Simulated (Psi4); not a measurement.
# Geometry relaxation of C4F5 (part 1 of 3)

System: C4F5, multiplicity 2.
Method: r2SCAN/def2-SVP, UKS, dispersion D4 (Psi4 1.11).

The run did not end well.

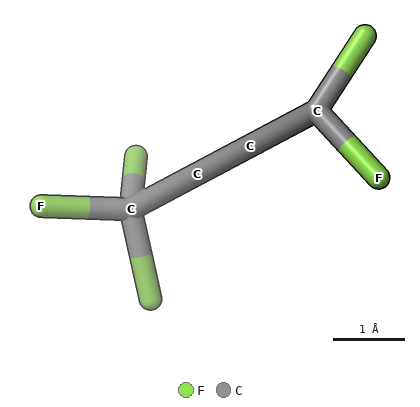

Figure 1. The starting structure (stick view, seen at a tilt). Bond lengths as drawn: C–C 1.19 to 1.47 Å and C–F 1.33 Å.

**Input (job.dat)**
```
memory 1600 MB

molecule geom {
  0 2
  F     -0.457930    -2.575180    -1.070930
  C     -0.670720    -1.314450    -1.443270
  F     -1.976620    -1.159370    -1.652910
  F     -0.038990    -1.111400    -2.597850
  C     -0.193560    -0.380760    -0.417380
  C      0.194700     0.379780     0.417740
  C      0.670770     1.314410     1.443280
  F     -0.326350     2.077920     1.886260
  F      1.617140     2.112640     0.952790
  symmetry c1
}

set globals {
  basis def2-SVP
  reference uks
  geom_maxiter 50
}

e_tot, wfn = optimize('r2scan-d4', return_wfn=True)
```

Hardware: 1 thread of Intel Xeon @ 2.50GHz (Skylake/Cascade Lake), 160 GiB of memory available, shared host.

Run as:
```bash
psi4 job.dat job.out -n 1
```

**The program's output**
```
Psi4 1.11 release

gradient() will perform analytic gradient computation.

   => Loading Basis Set <=

    Name: DEF2-SVP
    Role: ORBITAL
    Keyword: BASIS

   => R2SCAN-D4(BJ,EEQ)ATM: Empirical Dispersion <=

        a1 =       0.515592
        a2 =       5.773429
       alp =      16.000000
        s6 =       1.000000
        s8 =       0.601875
        s9 =       1.000000
        ga =       3.000000
        gc =       2.000000
        wf =       6.000000

         ---------------------------------------------------------
                                   SCF
                              UKS Reference
                        1 Threads,   1525 MiB Core
         ---------------------------------------------------------

  ==> Geometry <==

    Molecular point group: c1
    Full point group: C1

    Geometry (in Angstrom), charge = 0, multiplicity = 2:

       Center              X                  Y                   Z               Mass
    ------------   -----------------  -----------------  -----------------  -----------------
         F           -0.300885697820    -2.488017067315    -0.741109098046    18.998403162730
         C           -0.513675697820    -1.227287067315    -1.113449098046    12.000000000000
         F           -1.819575697820    -1.072207067315    -1.323089098046    18.998403162730
         F            0.118054302180    -1.024237067315    -2.268029098046    18.998403162730
         C           -0.036515697820    -0.293597067315    -0.087559098046    12.000000000000
         C            0.351744302180     0.466942932685     0.747560901954    12.000000000000
         C            0.827814302180     1.401572932685     1.773100901954    12.000000000000
         F           -0.169305697820     2.165082932685     2.216080901954    18.998403162730
         F            1.774184302180     2.199802932685     1.282610901954    18.998403162730

  Running in c1 symmetry.

  Rotational constants: A =      0.12368  B =      0.02216  C =      0.02104 [cm^-1]
  Rotational constants: A =   3707.86129  B =    664.24671  C =    630.77468 [MHz]
  Nuclear repulsion =  429.993026287484099

  Charge       = 0
  Multiplicity = 2
  Electrons    = 69
  Nalpha       = 35
  Nbeta        = 34

  ==> Algorithm <==

  SCF Algorithm Type is DF.
  DIIS enabled.
  MOM disabled.
  Fractional occupation disabled.
  Guess Type is SAD.
  Energy threshold   = 1.00e-08
  Density threshold  = 1.00e-08
  Integral threshold = 1.00e-12

  ==> Primary Basis <==

  Basis Set: DEF2-SVP
    Blend: DEF2-SVP
    Number of shells: 54
    Number of basis functions: 126
    Number of Cartesian functions: 135
    Spherical Harmonics?: true
    Max angular momentum: 2

  ==> DFT Potential <==

   => LibXC <=

    Version 7.1.2

   => Composite Functional: R2SCAN-D4BJEEQATM <=

    r2SCAN Meta-GGA XC Functional  (0.1021/acs.jpclett.0c02405)

    Deriv               =              1
    GGA                 =           TRUE
    Meta                =           TRUE

    Exchange Hybrid     =          FALSE
    MP2 Hybrid          =          FALSE

   => Exchange Functionals <=

    1.0000   XC_MGGA_X_R2SCAN

   => Correlation Functionals <=

    1.0000   XC_MGGA_C_R2SCAN

   => LibXC Density Thresholds  <==

    XC_MGGA_C_R2SCAN:  1.00E-15
    XC_MGGA_X_R2SCAN:  1.00E-11

   => Molecular Quadrature <=

    Radial Scheme          =       TREUTLER
    Pruning Scheme         =           NONE
    Nuclear Scheme         =       TREUTLER

    Blocking Scheme        =         OCTREE
    BS radius alpha        =              1
    Pruning alpha          =              1
    Radial Points          =             75
    Spherical Points       =            302
    Total Points           =         192407
    Total Blocks           =           1511
    Max Points             =            256
    Max Functions          =            110
    Weights Tolerance      =       1.00E-15

   => Loading Basis Set <=

    Name: (DEF2-SVP AUX)
    Role: JKFIT
    Keyword: DF_BASIS_SCF

  ==> Integral Setup <==

  DFHelper Memory: AOs need 0.075 GiB; user supplied 0.075 GiB.
  SCF_SUBTYPE=INCORE selected. In-core MEM_DF algorithm will be used.
  Using in-core AOs.

  ==> MemDFJK: Density-Fitted J/K Matrices <==

    J tasked:                   Yes
    K tasked:                    No
    wK tasked:                   No
    Memory [MiB]:                77
    Algorithm:                 Core
    Schwarz Cutoff:           1E-12
    Mask sparsity (%):      15.4321
    Fitting Condition:        1E-10

   => Auxiliary Basis Set <=

  Basis Set: (DEF2-SVP AUX)
    Blend: DEF2-UNIVERSAL-JKFIT
    Number of shells: 225
    Number of basis functions: 685
    Number of Cartesian functions: 821
    Spherical Harmonics?: true
    Max angular momentum: 4

  Cached 50.0% of DFT collocation blocks in 0.557 [GiB].

  Minimum eigenvalue in the overlap matrix is 6.5613651329E-04.
  Reciprocal condition number of the overlap matrix is 1.4814682776E-04.
    Using symmetric orthogonalization.

  ==> Pre-Iterations <==

  SCF Guess: Superposition of Atomic Densities via on-the-fly atomic UHF (no occupation information).

   -------------------------
    Irrep   Nso     Nmo
   -------------------------
     A        126     126
   -------------------------
    Total     126     126
   -------------------------

  ==> Iterations <==

                           Total Energy        Delta E     RMS |[F,P]|

   @DF-UKS iter SAD:  -650.44130601596953   -6.50441e+02   0.00000e+00
   @DF-UKS iter   1:  -650.47057721348813   -2.92712e-02   5.46703e-03 ADIIS/DIIS
   @DF-UKS iter   2:  -649.99399145428822    4.76586e-01   8.55512e-03 ADIIS/DIIS
   @DF-UKS iter   3:  -650.64038452419436   -6.46393e-01   2.71159e-03 ADIIS/DIIS
   @DF-UKS iter   4:  -650.68968156225662   -4.92970e-02   1.57080e-03 ADIIS/DIIS
   @DF-UKS iter   5:  -650.70616749927638   -1.64859e-02   6.64055e-04 ADIIS/DIIS
   @DF-UKS iter   6:  -650.70969338088935   -3.52588e-03   1.62840e-04 ADIIS/DIIS
   @DF-UKS iter   7:  -650.70988123643735   -1.87856e-04   7.37580e-05 DIIS
   @DF-UKS iter   8:  -650.70992391881930   -4.26824e-05   2.11300e-05 DIIS
   @DF-UKS iter   9:  -650.70992840675251   -4.48793e-06   1.07187e-05 DIIS
   @DF-UKS iter  10:  -650.70992974886178   -1.34211e-06   5.51410e-06 DIIS
   @DF-UKS iter  11:  -650.70993033542243   -5.86561e-07   2.87579e-06 DIIS
   @DF-UKS iter  12:  -650.70993065752259   -3.22100e-07   9.74704e-07 DIIS
   @DF-UKS iter  13:  -650.70993072102431   -6.35017e-08   5.08576e-07 DIIS
   @DF-UKS iter  14:  -650.70993072530325   -4.27895e-09   3.62203e-07 DIIS
   @DF-UKS iter  15:  -650.70993072714862   -1.84536e-09   1.34550e-07 DIIS
   @DF-UKS iter  16:  -650.70993072725628   -1.07661e-10   9.34380e-08 DIIS
   @DF-UKS iter  17:  -650.70993072732165   -6.53699e-11   4.07186e-08 DIIS
   @DF-UKS iter  18:  -650.70993072733825   -1.65983e-11   1.76343e-08 DIIS
   @DF-UKS iter  19:  -650.70993072734245   -4.20641e-12   8.13106e-09 DIIS
  Energy and wave function converged.

  ==> Post-Iterations <==

   Electrons on quadrature grid:
      Nalpha   =   35.0000050301 ; deviation = 5.030e-06
      Nbeta    =   34.0000041492 ; deviation = 4.149e-06
      Ntotal   =   69.0000091793 ; deviation = 9.179e-06

   @Spin Contamination Metric:   8.921076491E-03
   @S^2 Expected:                7.500000000E-01
   @S^2 Observed:                7.589210765E-01
   @S   Expected:                5.000000000E-01
   @S   Observed:                5.000000000E-01

    Orbital Energies [Eh]
    ---------------------

    Alpha Occupied:

       1A    -24.554511     2A    -24.554412     3A    -24.547976
       4A    -24.547662     5A    -24.547603     6A    -10.335892
       7A    -10.267220     8A    -10.113473     9A    -10.109098
      10A     -1.286916    11A     -1.254859    12A     -1.192299
      13A     -1.191998    14A     -1.189863    15A     -0.799540
      16A     -0.731124    17A     -0.675561    18A     -0.609895
      19A     -0.579458    20A     -0.579091    21A     -0.573044
      22A     -0.558173    23A     -0.519818    24A     -0.447658
      25A     -0.447605    26A     -0.431948    27A     -0.423624
      28A     -0.413198    29A     -0.413056    30A     -0.404226
      31A     -0.400381    32A     -0.386459    33A     -0.331339
      34A     -0.319973    35A     -0.248975

    Alpha Virtual:

      36A     -0.064053    37A     -0.043666    38A      0.115504
      39A      0.134787    40A      0.139809    41A      0.154208
      42A      0.178968    43A      0.221053    44A      0.223633
      45A      0.258332    46A      0.340968    47A      0.391318
      48A      0.412138    49A      0.418166    50A      0.423666
      51A      0.470043    52A      0.475524    53A      0.552312
      54A      0.565789    55A      0.567440    56A      0.720523
      57A      0.720605    58A      0.753903    59A      0.932471
      60A      0.942137    61A      1.037620    62A      1.042031
      63A      1.047926    64A      1.070445    65A      1.070947
      66A      1.084216    67A      1.098364    68A      1.188322
      69A      1.266873    70A      1.284171    71A      1.295573
      72A      1.311299    73A      1.321483    74A      1.337830
      75A      1.360016    76A      1.438408    77A      1.439292
      78A      1.450952    79A      1.453199    80A      1.478929
      81A      1.515588    82A      1.532996    83A      1.663123
      84A      1.680899    85A      1.753788    86A      1.760180
      87A      1.815021    88A      1.836976    89A      1.866695
      90A      1.900481    91A      1.913467    92A      1.922562
      93A      1.968091    94A      2.031534    95A      2.048524
      96A      2.075246    97A      2.109681    98A      2.609869
      99A      2.660164   100A      2.693655   101A      2.968018
     102A      2.996586   103A      3.006064   104A      3.006744
     105A      3.010464   106A      3.011383   107A      3.014817
     108A      3.016068   109A      3.016238   110A      3.059387
     111A      3.071328   112A      3.115972   113A      3.184170
     114A      3.186816   115A      3.268264   116A      3.364997
     117A      3.382260   118A      3.481664   119A      3.552610
     120A      3.581919   121A      3.589140   122A      3.709287
     123A      3.759778   124A      3.844880   125A      3.859088
     126A      3.864221

    Beta Occupied:

       1A    -24.550258     2A    -24.550160     3A    -24.547624
       4A    -24.547531     5A    -24.547514     6A    -10.336089
       7A    -10.250589     8A    -10.114211     9A    -10.105912
      10A     -1.286663    11A     -1.246978    12A     -1.191860
      13A     -1.191796    14A     -1.183179    15A     -0.794160
      16A     -0.722796    17A     -0.665524    18A     -0.607658
      19A     -0.578999    20A     -0.578754    21A     -0.565065
      22A     -0.551283    23A     -0.481885    24A     -0.447265
      25A     -0.447101    26A     -0.418696    27A     -0.418631
      28A     -0.412177    29A     -0.412078    30A     -0.399673
      31A     -0.397861    32A     -0.386193    33A     -0.321814
      34A     -0.318593

    Beta Virtual:

      35A     -0.141519    36A     -0.060411    37A     -0.017908
      38A      0.123932    39A      0.151153    40A      0.152024
      41A      0.167123    42A      0.180002    43A      0.236219
      44A      0.237802    45A      0.274081    46A      0.358392
      47A      0.409433    48A      0.421537    49A      0.428429
      50A      0.436555    51A      0.484357    52A      0.497226
      53A      0.559791    54A      0.571913    55A      0.581247
      56A      0.724529    57A      0.729135    58A      0.759479
      59A      0.938273    60A      0.950514    61A      1.041974
      62A      1.045053    63A      1.051566    64A      1.072122
      65A      1.074737    66A      1.094291    67A      1.105425
      68A      1.192671    69A      1.276270    70A      1.289233
      71A      1.295722    72A      1.313663    73A      1.329151
      74A      1.344582    75A      1.368438    76A      1.448115
      77A      1.448378    78A      1.455386    79A      1.457572
      80A      1.479784    81A      1.532068    82A      1.547519
      83A      1.686971    84A      1.710435    85A      1.759223
      86A      1.762358    87A      1.823931    88A      1.857067
      89A      1.870614    90A      1.906049    91A      1.922326
      92A      1.945269    93A      1.981637    94A      2.038841
      95A      2.062191    96A      2.094749    97A      2.131561
      98A      2.616631    99A      2.663431   100A      2.708670
     101A      2.968449   102A      3.002940   103A      3.007416
     104A      3.010746   105A      3.014874   106A      3.016223
     107A      3.017699   108A      3.018535   109A      3.029306
     110A      3.070449   111A      3.083545   112A      3.117612
     113A      3.185954   114A      3.189046   115A      3.284873
     116A      3.387052   117A      3.387774   118A      3.491186
     119A      3.557627   120A      3.582956   121A      3.591997
     122A      3.713046   123A      3.770324   124A      3.852919
     125A      3.859715   126A      3.870176

    Final Occupation by Irrep:
              A
    DOCC [    34 ]
    SOCC [     1 ]
    NA   [    35 ]
    NB   [    34 ]

  @DF-UKS Final Energy:  -650.70993072734245

   => Energetics <=

    Nuclear Repulsion Energy =            429.9930262874840992
    One-Electron Energy =               -1754.2275289382930623
    Two-Electron Energy =                 747.1463827890058838
    DFT Exchange-Correlation Energy =     -73.6200837000773305
    Empirical Dispersion Energy =          -0.0017271654620144
    VV10 Nonlocal Energy =                  0.0000000000000000
    Total Energy =                       -650.7099307273424529

  UHF NO Occupations:
  HONO-2 :   33  A 1.9996572
  HONO-1 :   34  A 1.9965605
  HONO-0 :   35  A 1.0000000
  LUNO+0 :   36  A 0.0034395
  LUNO+1 :   37  A 0.0003428
  LUNO+2 :   38  A 0.0002476
  LUNO+3 :   39  A 0.0001368

Computation Completed

Properties will be evaluated at   0.000000,   0.000000,   0.000000 [a0]

Properties computed using the SCF density matrix

 Multipole Moments:

 ------------------------------------------------------------------------------------
     Multipole            Electronic (a.u.)      Nuclear  (a.u.)        Total (a.u.)
 ------------------------------------------------------------------------------------

 L = 1.  Multiply by 2.5417464519 to convert [e a0] to [Debye]
 Dipole X            :         -0.2507567            0.3750102            0.1242535
 Dipole Y            :         -0.1952351            0.2071373            0.0119023
 Dipole Z            :         -0.5277555            0.7863193            0.2585638
 Magnitude           :                                                    0.2871164

 ------------------------------------------------------------------------------------
```

Time and hardware: the Psi4 run behind this (9 atoms in its input) lasted 28 min of wall time on one thread of Intel Xeon Platinum 8259CL (Skylake/Cascade Lake). The machine was shared, so the time is rough.
